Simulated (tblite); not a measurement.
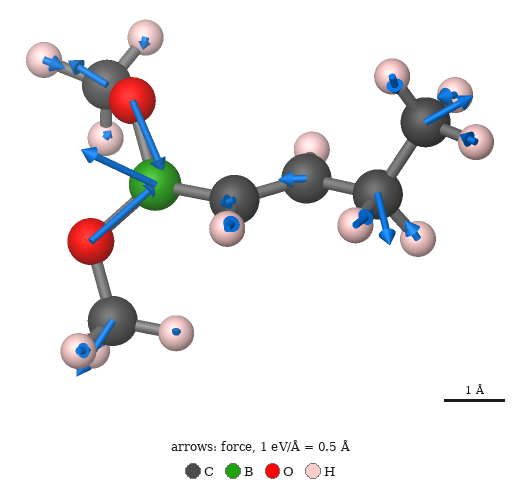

Starting geometry of C$_{6}$H$_{13}$BO$_{2}$ with the computed forces as blue arrows. The picture is a ball-and-stick view, seen at a tilt.

The calculation used GFN2-xTB geometry optimisation, gas phase in tblite 0.8.0. 

Q: What follows when this structure is relaxed?

A: It isn't relaxed: the largest force vector, on an O atom, is 3.19 eV/Å. The final displacements have little in common with the starting forces (cosine between the two patterns 0.16). The energy falls by 1.224 eV in 183 geometry steps. The atom that moves furthest after the best rigid fit is an H atom (1.55 Å). Largest moves by element: H 1.55 Å, O 1.12 Å, C 0.57 Å, B 0.48 Å. Some distances before and after: B–O 1.466 → 1.357 Å, B–O 1.436 → 1.367 Å, C–H 1.142 → 1.092 Å, C–C 1.461 → 1.494 Å. Bond angles that change, for instance: B–O–C 113.2° → 121.6°, B–O–C 116.2° → 124.1°, O–C–H 105.1° → 111.3°. Among other motions, groups turn about C–O by about 70°, C–O by about 60°, B–O by about 55°.

Cost: the GFN2-xTB geometry optimisation behind this (22 atoms in its input) took 2.1 s of wall time on one thread of Arm Neoverse N1, with a peak memory of 0.18 GiB. The host was shared with other jobs.
